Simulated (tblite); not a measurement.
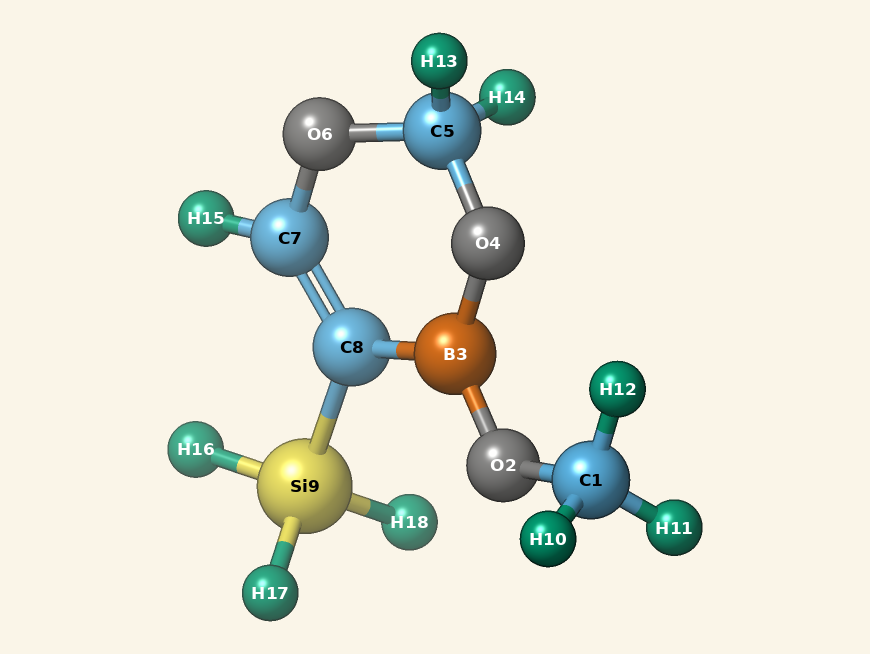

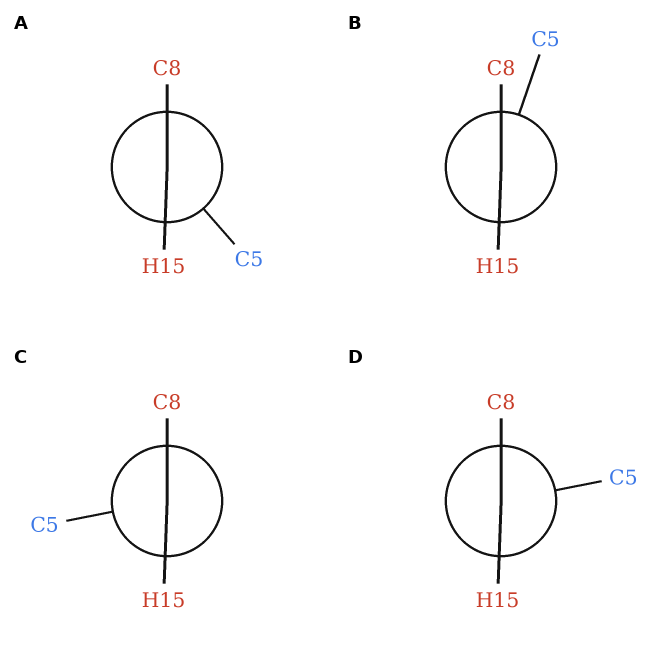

Atoms fade into the background with distance from the viewer. Bonds that would overlap in a projection are set slightly apart. The computed structure is the end point of a GFN2-xTB optimisation. A GFN2-xTB frequency run at this geometry shows a minimum.

> Which Newman projection shows the view along C7–O6, with C7 in front?

B. The torsion angle C8–C7–O6–C5 is 19°, synperiplanar.

Time and hardware: the GFN2-xTB harmonic vibrations run behind this (18 atoms in its input) took 1.2 s of wall time on one thread of Arm Neoverse N1, with a peak memory of 0.18 GiB. The host was shared with other jobs.
